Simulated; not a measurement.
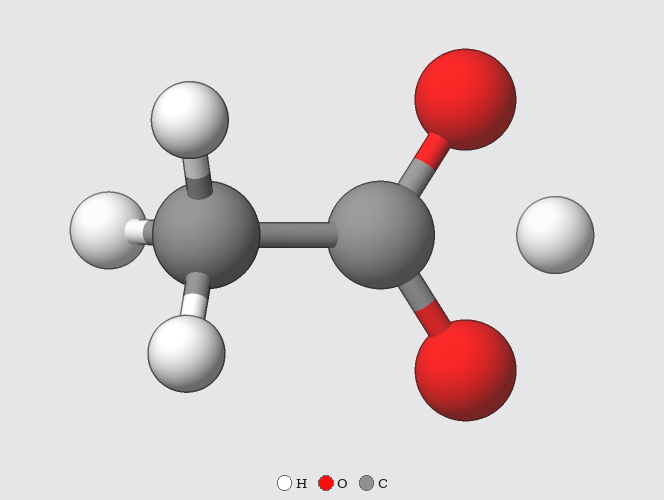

The geometry was computed by a saddle-point search with PBE0-D4/def2-TZVP. Method: RKS PBE0-D4/def2-TZVP.

Estimate the dipole moment.

Answer. 2.05 D.

Cost: the PBE0-D4/def2-TZVP vibrational analysis behind this (8 atoms in its input) took 75 s of wall time on 2 threads (processor not recorded). The program was a development build.
